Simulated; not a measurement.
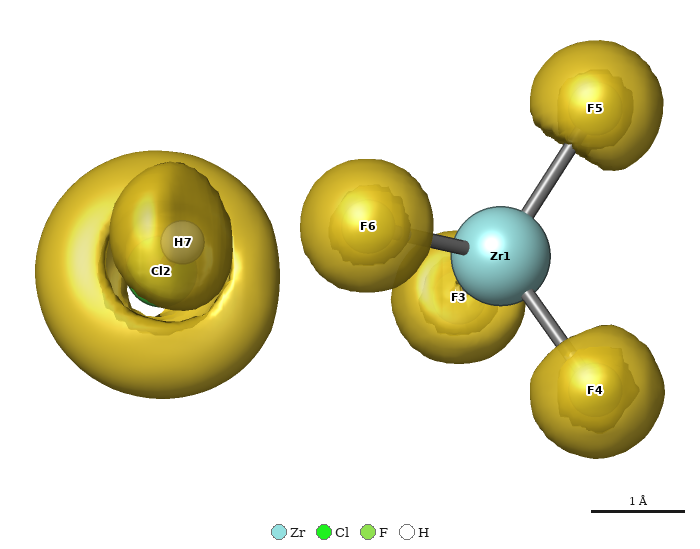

The picture shows: F4Zr···HCl. Isosurface of the electron localisation function at 0.8 (yellow), seen from one side. Core shells and regions of very low density are left out.

Core potentials replace the inner electrons of Zr; not at a stationary point (largest force 1.6 eV/Å).

Method: RHF/def2-SVP.

| atom | x (Å) | y (Å) | z (Å) |
| --- | --- | --- | --- |
| Zr | -0.4681 | 0.0000 | -0.4810 |
| Cl | 0.0005 | 0.0000 | 3.2091 |
| F | 1.3432 | 0.0000 | 0.0759 |
| F | -0.7243 | 1.5626 | -1.5174 |
| F | -0.7243 | -1.5626 | -1.5174 |
| F | -1.8797 | 0.0000 | 0.8675 |
| H | -1.2884 | 0.0000 | 2.9058 |

Q: Where are the electrons localised?

A: The surface consists of one region around a hydrogen nucleus, one ring or bowl of non-bonding electrons around Cl and four regions wrapped around F (the valence shell of each).

Values along some short contacts:
F6···H7 (2.12 Å): the ELF dips to about 0.05 between them. Zr–F (1.89 Å): the ELF peaks at about 0.85 in the valence shell of F, 0.5 Å from its nucleus, and drops to about 0.20 between the two atoms.

A run of the calculation behind this (7 atoms in its input) took 29 s of wall time on 2 threads of Arm Neoverse N1, with a peak memory of 0.24 GiB. Launch command: `dft run input.yaml --threads 2 --pin off --max-ram 3072MiB --backend cpu --events-out ev --progress --plain --runs-dir out`. The host was shared with other jobs. The program was a development build.
